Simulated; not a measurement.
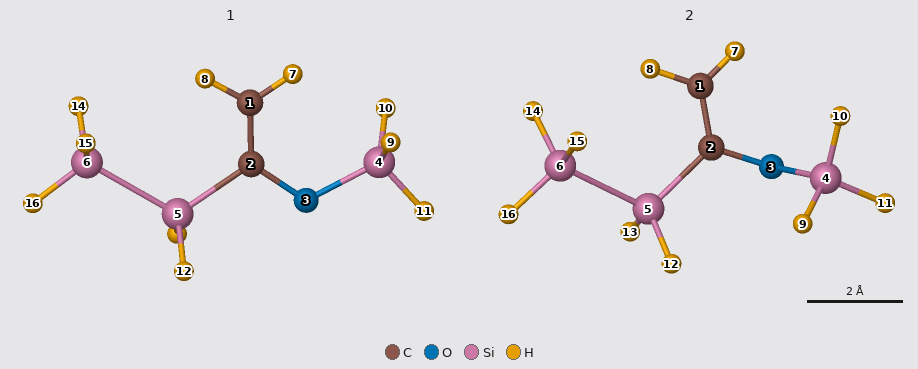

Two geometries of C$_{2}$H$_{10}$OSi$_{3}$, drawn at one scale. One is the start of a relaxation, the other its converged end. A ball-and-stick model, seen at a tilt.

These are results of RKS BLYP/STO-3G, not measurements. Settings: no spin polarisation; force threshold 0.015 eV/Å; at most 40 steps.

Which one is relaxed?

Answer. Structure 1 is the relaxed one. The run was meant to prepare an end point of a later path (torsion) calculation, from a guessed geometry; whether the relaxed structure still is that end point isn't judged here. Over 36 accepted moves (38 points after the start) the energy falls by 0.758 eV. Largest force component: 3 eV/Å at the start, 0.014 eV/Å at the end. The line search rejected the trial steps at points 2, 4 of the run, counted from 0. The atom that moves furthest after the best rigid fit is H9 (1.99 Å). Largest moves by element: H 1.99 Å, O 0.96 Å, C 0.95 Å, Si 0.65 Å. Among the contacts that change: Si4–H11 1.528 → 1.454 Å, Si6–H14 1.513 → 1.455 Å, Si5–Si6 2.327 → 2.273 Å, C1–H7 1.051 → 1.102 Å. Among the angles between lasting bonds that change: O3–C2–Si5 118.3° → 109.8°, C1–C2–O3 118.3° → 126.3°, H9–Si4–H10 115.2° → 109.4°. Among other motions, groups turn about C2–O3 by about 85°.

Limits of the set-up: STO-3G is a minimal basis, so the numbers are rough.

Cost: the BLYP/STO-3G relaxation behind this (16 atoms in its input) took 2.8 min of wall time on one thread of Arm Neoverse V1, with a peak memory of 0.14 GiB. Launch command: `dft run input.yaml --threads 1 --pin off --max-ram 2048MiB --backend cpu --events-out ev --progress --plain --runs-dir out`. The host was shared, so the time is rough. The program was a development build.
